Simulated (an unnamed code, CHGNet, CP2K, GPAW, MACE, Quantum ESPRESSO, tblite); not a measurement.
# Ge(111) slab, H on both faces (54 atoms) in CP2K

Wanted: CP2K inputs and outputs for Ge(111) slab, H on both faces (54 atoms), checked against a plane-wave reference.

Main program and level: CP2K 2026.2; the method is named at each step.

## 1. The structure

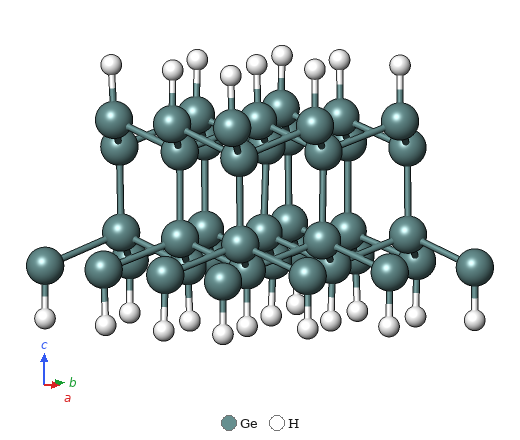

Start, viewed from the side, with the c axis up; germanium teal, hydrogen white. Some periodic images of atoms are drawn too.

The cell holds 54 atoms: 36 Ge and 18 H. Cell: a = 12.002 Å, b = 12.002 Å, c = 19.143 Å, α = 90.0°, β = 90.0°, γ = 120.0°. It derives from Ge (diamond-structure). Diamond-structure Ge (a = 5.658 Å), (111) slab of 4 atomic planes, 3 x 3 surface cells, H on the broken bonds of both faces, 12 Å of vacuum; displaced by a Gaussian of 0.02 Å. Then every atom was moved at random, 0.02 Å r.m.s. a Cartesian component (hydrogen 0.6 of that). Regions: slab, 36 atoms (36 Ge); hydrogen, 18 atoms (18 H). Vacuum lies along c.

The yardstick, on the same geometry:

```
method                                           : Kohn-Sham DFT, PBE, PAW, plane waves (unnamed code); cutoff 420 eV, Γ point, fermi-dirac smearing of 0.05 eV; PAW set soft_2
r.m.s. force component                           : 0.5381 eV/Å
longest force                                    : 2.251 eV/Å
gap (highest filled to lowest empty level) : 0.6908 eV
SCF cycles                                       : 10
time                                             : 20 s on 4 threads of Arm Neoverse V2, shared host
CPU time                                         : 77 s
```

## 2. PBE, DZVP-MOLOPT-SR, 450/50 Ry, OT CG

Method: Kohn-Sham DFT, PBE, GTH-PBE pseudopotentials, Gaussian and plane waves, DZVP-MOLOPT-SR-GTH, orbital transformation.

Contents of input.inp:

```
&GLOBAL
  PROJECT cell
  RUN_TYPE ENERGY_FORCE
  PRINT_LEVEL LOW
&END GLOBAL
&FORCE_EVAL
  METHOD QS
  &DFT
    BASIS_SET_FILE_NAME BASIS_MOLOPT
    POTENTIAL_FILE_NAME GTH_POTENTIALS
    &MGRID
      CUTOFF 450
      REL_CUTOFF 50
    &END MGRID
    &QS
      EPS_DEFAULT 1.0E-12
    &END QS
    &SCF
      SCF_GUESS ATOMIC
      EPS_SCF 1.0E-06
      MAX_SCF 30
      &OT
        MINIMIZER CG
        PRECONDITIONER FULL_ALL
        ENERGY_GAP 0.001
      &END OT
      &OUTER_SCF
        EPS_SCF 1.0E-06
        MAX_SCF 8
      &END OUTER_SCF
      &PRINT
        &RESTART OFF
        &END RESTART
      &END PRINT
    &END SCF
    &XC
      &XC_FUNCTIONAL PBE
      &END XC_FUNCTIONAL
    &END XC
    &PRINT
      &MULLIKEN ON
      &END MULLIKEN
      &HIRSHFELD ON
        SHAPE_FUNCTION DENSITY
      &END HIRSHFELD
      &MO_CUBES
        NHOMO 1
        NLUMO 4
        WRITE_CUBE F
      &END MO_CUBES
    &END PRINT
  &END DFT
  &SUBSYS
    &CELL
      A 12.00243 0.00000 0.00000
      B -6.00122 10.39441 0.00000
      C 0.00000 0.00000 19.14331
    &END CELL
    &COORD
      SCALED
      Ge 0.44200 0.88879 0.43368
      Ge 0.66986 0.00325 0.39341
      Ge 0.22143 0.77871 0.60923
      Ge 0.44708 0.88614 0.56289
      Ge 0.44216 0.55468 0.43819
      Ge 0.66960 0.66773 0.39429
      Ge 0.22252 0.44146 0.60647
      Ge 0.44843 0.56181 0.56472
      Ge 0.77829 0.89093 0.43636
      Ge 0.00058 0.99921 0.39153
      Ge 0.55871 0.77746 0.60450
      Ge 0.77823 0.88843 0.56298
      Ge 0.44482 0.22131 0.43645
      Ge 0.66648 0.32951 0.39359
      Ge 0.22533 0.11416 0.60646
      Ge 0.44609 0.21901 0.56321
      Ge 0.77303 0.55332 0.43493
      Ge 0.99866 0.66265 0.39135
      Ge 0.56105 0.44897 0.60581
      Ge 0.77792 0.55550 0.56379
      Ge 0.11296 0.88848 0.43795
      Ge 0.33118 0.99799 0.39355
      Ge 0.89130 0.77920 0.60582
      Ge 0.11012 0.88615 0.56332
      Ge 0.77717 0.22538 0.43590
      Ge 0.99879 0.33631 0.39272
      Ge 0.55674 0.11043 0.60794
      Ge 0.77990 0.21979 0.56172
      Ge 0.11091 0.55649 0.43506
      Ge 0.33500 0.66805 0.39326
      Ge 0.88782 0.44393 0.60629
      Ge 0.11182 0.55400 0.56350
      Ge 0.10683 0.22598 0.43768
      Ge 0.33346 0.32980 0.39202
      Ge 0.89043 0.11306 0.60992
      Ge 0.10794 0.21819 0.56262
      H 0.66612 0.99995 0.31245
      H 0.22590 0.78095 0.68609
      H 0.66478 0.66449 0.31328
      H 0.22180 0.44729 0.68687
      H 0.99737 0.00093 0.31478
      H 0.55438 0.77706 0.68752
      H 0.66717 0.33027 0.31220
      H 0.21941 0.10710 0.68635
      H 0.99513 0.66215 0.31256
      H 0.55733 0.44567 0.68715
      H 0.33552 0.00276 0.31275
      H 0.89035 0.77993 0.68729
      H 0.00215 0.33430 0.31634
      H 0.55697 0.11266 0.68618
      H 0.32934 0.66473 0.31298
      H 0.88963 0.44229 0.68834
      H 0.33505 0.33782 0.31226
      H 0.88721 0.10977 0.68585
    &END COORD
    &KIND Ge
      BASIS_SET DZVP-MOLOPT-SR-GTH-q4
      POTENTIAL GTH-PBE-q4
    &END KIND
    &KIND H
      BASIS_SET DZVP-MOLOPT-SR-GTH-q1
      POTENTIAL GTH-PBE-q1
    &END KIND
  &END SUBSYS
  &PRINT
    &FORCES ON
    &END FORCES
  &END PRINT
&END FORCE_EVAL
```

The run is started by

```
> OMP_NUM_THREADS=2 cp2k.psmp -i input.inp > output.txt
```

Numbers of over 12 decimals in the logs are rounded to 6 here.

Log:

```text
CP2K| version string:                                       CP2K version 2026.2
 CP2K| Input file name                                                 input.inp
 GLOBAL| Basis set file name                                        BASIS_MOLOPT
 GLOBAL| Potential file name                                      GTH_POTENTIALS
 GLOBAL| Run type                                                   ENERGY_FORCE
 GLOBAL| Total number of message passing processes                             1
 GLOBAL| Number of threads for this process                                    2
 TOTAL NUMBERS AND MAXIMUM NUMBERS
  Total number of            - Atomic kinds:                                   2
                             - Atoms:                                         54
                             - Shell sets:                                    54
                             - Shells:                                       234
                             - Primitive Cartesian functions:                234
                             - Cartesian basis functions:                    594
                             - Spherical basis functions:                    558
  Maximum angular momentum of- Orbital basis functions:                        2
                             - Local part of the GTH pseudopotential:          2
                             - Non-local part of the GTH pseudopotential:      4
 SCF PARAMETERS         Density guess:                                    ATOMIC
                        max_scf:                                              30
                        eps_scf:                                        1.00E-06
                        Outer loop SCF in use
                        eps_scf                                         1.00E-06
                        max_scf                                                8
 Extrapolation method: initial_guess
 Number of electrons:                                                        162
[... lines left out ...]
  Step     Update method    Convergence         Total energy    Change
[... lines left out ...]
  Total energy:                                              -151.423425
  outer SCF iter =    1 RMS gradient =   0.19E-03 energy =       -151.4234254558
  ----------------------------------- OT ---------------------------------------
  Minimizer      : CG                  : conjugate gradient
  Preconditioner : FULL_ALL            : diagonalization, state selective
  Precond_solver : DEFAULT
  Line search    : 2PNT                : 2 energies, one gradient
  stepsize       :    0.15000000                  energy_gap     :    0.00100000
  eps_taylor     :   0.10000E-15                  max_taylor     :             4
  ----------------------------------- OT ---------------------------------------
  Step     Update method              Convergence         Total energy    Change
[...]
- OT LS       0.11E+00                            -151.4239120253
     6 OT CG       0.11E+00            0.00000131      -151.4239120267 -5.24E-08
     - OT LS       0.12E+00                            -151.4239120311
     7 OT CG       0.12E+00            0.00000050      -151.4239120312 -4.48E-09
  *** SCF run converged in     7 steps ***
  Electronic density on regular grids:       -162.0000000000       -0.0000000000
  Core density on regular grids:              161.9999999995       -0.0000000005
  Total charge density on r-space grids:       -0.0000000006
  Total charge density g-space grids:          -0.0000000006
  Overlap energy of the core charge distribution:               1.74925e-05
  Self energy of the core charge distribution:               -326.289642
  Core Hamiltonian energy:                                     81.192371
  Hartree energy:                                             142.265316
  Exchange-correlation energy:                                -48.591975
  Total energy:                                              -151.423912
  outer SCF iter =    2 RMS gradient =   0.50E-06 energy =       -151.4239120312
  outer SCF loop converged in   2 iterations or   72 steps
 !-----------------------------------------------------------------------------!
                     Mulliken Population Analysis
 #  Atom  Element  Kind  Atomic population                           Net charge
       1     Ge       1          4.032330                             -0.032330
       2     Ge       1          4.050532                             -0.050532
       3     Ge       1          4.015524                             -0.015524
[...]
53     H        2          0.927276                              0.072724
      54     H        2          0.944846                              0.055154
 # Total charge                            162.000000                 -0.000000
 !-----------------------------------------------------------------------------!
 !-----------------------------------------------------------------------------!
                           Hirshfeld Charges
  #Atom  Element  Kind  Ref Charge     Population                    Net charge
      1       Ge     1       4.000          3.996                         0.004
      2       Ge     1       4.000          3.954                         0.046
      3       Ge     1       4.000          3.950                         0.050
[...]
53       H      2       1.000          1.048                        -0.048
     54       H      2       1.000          1.048                        -0.048
  Total Charge                                                           -0.000
 !-----------------------------------------------------------------------------!
  Eigenvalues of the occupied subspace spin            1
      -0.47424831     -0.44158609     -0.43698192     -0.43478570
      -0.43435706     -0.43232696     -0.43186301     -0.43022564
      -0.40461748     -0.40181046     -0.40090861     -0.40041794
[...]
-0.07416864     -0.06132476     -0.05563643     -0.03477610
      -0.02863946
 Fermi Energy [eV] :   -0.779319
  Using OT eigensolver for additional unoccupied orbitals spin            1
  Lowest Eigenvalues of the unoccupied subspace spin            1
 WARNING : did not converge in ot_eigensolver
 number of iterations          299  exceeded maximum
 current gradient / target gradient   1.1892186042119601E-004  /    1.0000000000000001E-005
      -0.00308723      0.00792290      0.02073664      0.02233813
 HOMO - LUMO gap [eV] :    0.695311
 ENERGY| Total FORCE_EVAL ( QS ) energy [hartree]           -151.423912
 FORCES| Atomic forces [hartree/bohr]
 FORCES|   Atom     x               y               z               |f|
 FORCES|      1  1.09619495E-02  3.82831198E-03  4.78463560E-03   1.25583855E-02
 FORCES|      2 -8.52246275E-03 -3.98509715E-03 -2.15315973E-03   9.65139718E-03
 FORCES|      3  9.86345708E-03 -5.93444976E-03 -3.26220734E-02   3.45934264E-02
[...]
FORCES|     53  3.53848870E-04 -1.29396601E-03 -2.96812713E-03   3.25719753E-03
 FORCES|     54 -5.27598902E-04  6.75195240E-04  3.05969259E-02   3.06089223E-02
 FORCES| Sum    -2.84696776E-07 -1.60272893E-07  3.53225699E-07
 FORCES| Total atomic force                                       4.81152833E-07
```

Banners, paths, timers and routine set-up lines are dropped from the logs unmarked, and long logs keep their key lines alone; longer cuts are marked.

The solver for the empty levels stopped short of its threshold, so the gap is rough.

Against the reference:

```
r.m.s. force component                           : 0.5046 eV/Å
r.m.s. difference of force components            : 95.3 meV/Å
longest difference of force vectors              : 264.5 meV/Å
force difference over r.m.s. force               : 17.71 %
slope of forces against the reference's          : 0.924
correlation of force components                  : 0.9853
gap (highest filled to lowest empty level) : 0.6953 eV
gap difference                                   : 0.0045 eV
```

Length of the force difference by element (eV/Å):

| element | atoms | mean | most |
| --- | --- | --- | --- |
| Ge | 36 | 0.12 | 0.26 |
| H | 18 | 0.17 | 0.20 |

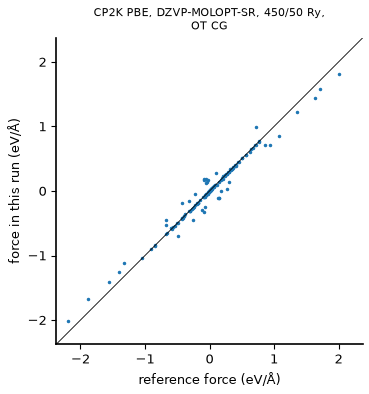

Force components against those of the reference; the line marks equality.

Local excerpt of 14 atoms (numbers count through the whole input) about Ge35, whose charge lies farthest from its element's mean; x, y, z are measured from there.

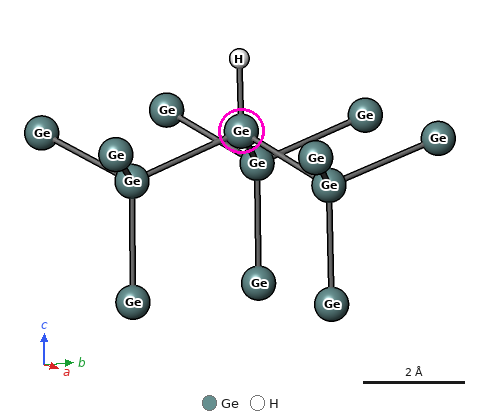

The atoms of the table, within 4.1 Å (arrows a, b, c point along x, y, z); some may hide others; the central atom is ringed.

| atom | x | y | z | distance (Å) | bonds | Hirshfeld charge (e) | Fx | Fy | Fz (eV/Å) |
| --- | --- | --- | --- | --- | --- | --- | --- | --- | --- |
| Ge35 | 0.00 | 0.00 | 0.00 | 0.00 | 4 | 0.06 | -0.01 | -0.49 | -2.02 |
| H54 | -0.02 | -0.03 | 1.45 | 1.45 | 1 | -0.05 | -0.03 | 0.03 | 1.57 |
| Ge36 | 1.98 | 1.09 | -0.91 | 2.44 | 4 | 0.01 | 0.24 | 0.38 | 0.71 |
| Ge28 | -1.97 | 1.11 | -0.92 | 2.44 | 4 | 0.00 | -0.43 | 0.33 | 0.76 |
| Ge12 | 0.00 | -2.33 | -0.90 | 2.50 | 4 | 0.00 | 0.27 | 0.45 | 0.38 |
| Ge7 | 2.02 | 3.41 | -0.07 | 3.96 | 4 | 0.04 | 0.00 | 0.23 | -0.19 |
| Ge31 | -2.02 | 3.44 | -0.07 | 3.99 | 4 | 0.04 | 0.29 | -0.19 | 0.18 |
| Ge27 | -3.99 | -0.03 | -0.04 | 3.99 | 4 | 0.05 | 0.34 | -0.31 | -1.12 |
| Ge33 | 1.92 | 1.17 | -3.30 | 3.99 | 4 | 0.00 | 0.67 | -0.54 | -0.90 |
| Ge11 | -1.97 | -3.49 | -0.10 | 4.01 | 4 | 0.04 | -0.19 | 0.39 | 0.99 |
| Ge23 | 2.01 | -3.47 | -0.08 | 4.01 | 4 | 0.05 | -0.26 | -0.24 | 0.18 |
| Ge15 | 4.01 | 0.01 | -0.07 | 4.01 | 4 | 0.05 | -0.09 | -0.59 | -0.45 |
| Ge9 | -0.01 | -2.31 | -3.32 | 4.05 | 4 | 0.00 | 0.34 | -0.07 | -0.36 |
| Ge25 | -2.03 | 1.17 | -3.33 | 4.07 | 4 | 0.01 | 0.61 | -0.39 | -0.22 |

Forces lie 18 % from the reference's; the SCF took 72 steps.

## 3. GFN1-xTB, OT DIIS

Method: GFN1-xTB tight binding (the program's own implementation), orbital transformation.

Contents of input.inp:

```
&GLOBAL
  PROJECT cell
  RUN_TYPE ENERGY_FORCE
  PRINT_LEVEL LOW
&END GLOBAL
&FORCE_EVAL
  METHOD QS
  &DFT
    &QS
      METHOD XTB
      &XTB
        GFN_TYPE 1
        DO_EWALD T
        CHECK_ATOMIC_CHARGES F
      &END XTB
    &END QS
    &SCF
      SCF_GUESS ATOMIC
      EPS_SCF 1.0E-06
      MAX_SCF 30
      &OT
        MINIMIZER DIIS
        PRECONDITIONER FULL_SINGLE_INVERSE
      &END OT
      &OUTER_SCF
        EPS_SCF 1.0E-06
        MAX_SCF 8
      &END OUTER_SCF
      &PRINT
        &RESTART OFF
        &END RESTART
      &END PRINT
    &END SCF
    &PRINT
      &MULLIKEN ON
      &END MULLIKEN
      &MO_CUBES
        NHOMO 1
        NLUMO 4
        WRITE_CUBE F
      &END MO_CUBES
    &END PRINT
  &END DFT
  &SUBSYS
    &CELL
      A 12.00243 0.00000 0.00000
      B -6.00122 10.39441 0.00000
      C 0.00000 0.00000 19.14331
    &END CELL
    &COORD
      Ge -0.02875 9.23845 8.30207
      Ge 8.02044 0.03378 7.53117
      Ge -2.01551 8.09423 11.66268
      Ge 0.04813 9.21090 10.77558
      Ge 1.97824 5.76557 8.38841
      Ge 4.02963 6.94066 7.54802
      Ge 0.02148 4.58872 11.60984
      Ge 2.01070 5.83968 10.81061
      Ge 3.99470 9.26069 8.35337
      Ge -5.98952 10.38620 7.49518
      Ge 2.04017 8.08124 11.57213
      Ge 4.00899 9.23471 10.77730
      Ge 4.01079 2.30039 8.35510
      Ge 6.02192 3.42506 7.53462
      Ge 2.01941 1.18663 11.60965
      Ge 4.03984 2.27648 10.78170
      Ge 5.95764 5.75143 8.32600
      Ge 8.00964 6.88786 7.49173
      Ge 4.03960 4.66678 11.59721
      Ge 6.00325 5.77409 10.79281
[... 30 atom lines left out ...]
      H -0.03631 6.90948 5.99147
      H 8.02344 4.59734 13.17711
      H 1.99408 3.51144 5.97769
      H 9.98992 1.14099 13.12944
    &END COORD
  &END SUBSYS
  &PRINT
    &FORCES ON
    &END FORCES
  &END PRINT
&END FORCE_EVAL
```

The run is started by

```
> OMP_NUM_THREADS=1 cp2k.psmp -i input.inp > output.txt
```

Log:

```text
CP2K| version string:                                       CP2K version 2026.2
 CP2K| Input file name                                                 input.inp
 GLOBAL| Basis set file name                                           BASIS_SET
 GLOBAL| Potential file name                                           POTENTIAL
 GLOBAL| Run type                                                   ENERGY_FORCE
 GLOBAL| Total number of message passing processes                             1
 GLOBAL| Number of threads for this process                                    1
[... lines left out ...]
 Number of electrons:                                                        162
[... lines left out ...]
  Step     Update method    Convergence         Total energy    Change
[... lines left out ...]
  Total energy:                                               -70.494406
[... lines left out ...]
  Step     Update method    Convergence         Total energy    Change
[... lines left out ...]
  *** SCF run converged in     7 steps ***
[... lines left out ...]
  Total energy:                                               -70.494406
[... lines left out ...]
  outer SCF loop converged in   2 iterations or   37 steps
[... lines left out ...]
      53     H          2                 0.968770                      0.031230
      54     H          2                 0.963050                      0.036950
 # Total charge                         162.000000                     -0.000000
  Eigenvalues of the occupied subspace spin            1
      -0.74978053     -0.73688544     -0.73295442     -0.73142643
      -0.73132852     -0.73054802     -0.73047965     -0.72943672
      -0.71767570     -0.71608628     -0.71600818     -0.71583156
[...]
-0.47334596     -0.47289403     -0.47255093     -0.47184433
      -0.47163822     -0.46242299     -0.45932075     -0.43671476
      -0.43242352
 Fermi Energy [eV] :  -11.766843
 ENERGY| Total FORCE_EVAL ( QS ) energy [hartree]            -70.494406
 FORCES| Atomic forces [hartree/bohr]
 FORCES|   Atom     x               y               z               |f|
 FORCES|      1  9.70520632E-03  3.07991990E-03 -1.13268169E-04   1.01828172E-02
 FORCES|      2 -6.91699398E-03 -2.91114148E-03  2.59018064E-03   7.93905449E-03
 FORCES|      3  7.81849197E-03 -4.70480661E-03 -2.87419861E-02   3.01556924E-02
[...]
FORCES|     53  4.33765696E-04 -1.12080556E-03  5.19916617E-03   5.33626149E-03
 FORCES|     54 -3.68493424E-04  6.25380127E-04  1.71640600E-02   1.71794017E-02
 FORCES| Sum    -4.11362567E-15 -3.90128468E-15 -8.11156697E-15
 FORCES| Total atomic force                                       9.89643658E-15
```

Wall time 3.4 s (1 thread); peak memory 0.4 GiB.

Numbers from this run, and their distance from the reference:

| Property | Result |
| --- | --- |
| r.m.s. force component | 0.4422 eV/Å |
| r.m.s. difference of force components | 222.6 meV/Å |
| longest difference of force vectors | 825.9 meV/Å |
| force difference over r.m.s. force | 41.37 % |
| slope of forces against the reference's | 0.7522 |
| correlation of force components | 0.9152 |

Against the first run (18 %), the force difference from the reference is 41 % (37 SCF steps against 72); the model has changed, so this is no error of the program alone.

The difference per atom is largest on H (0.58 eV/Å on average, against 0.18 on Ge).

[end of part 1 of 3]

[Also dropped from logs without a mark: logging warnings of Python, and SIESTA's first energy breakdown and zero terms.]

[Logs are printed without paths, hosts, clocks, repeated set-up lines and the standing remarks that a program may print on its own settings, such as how far it seeks lower states.]

[Hosts, paths, dates, database ids (printed as entryN), source tags and the programs' standing remarks are cut or masked in the printed files.]

[This study's Quantum ESPRESSO runs used version 7.5.]
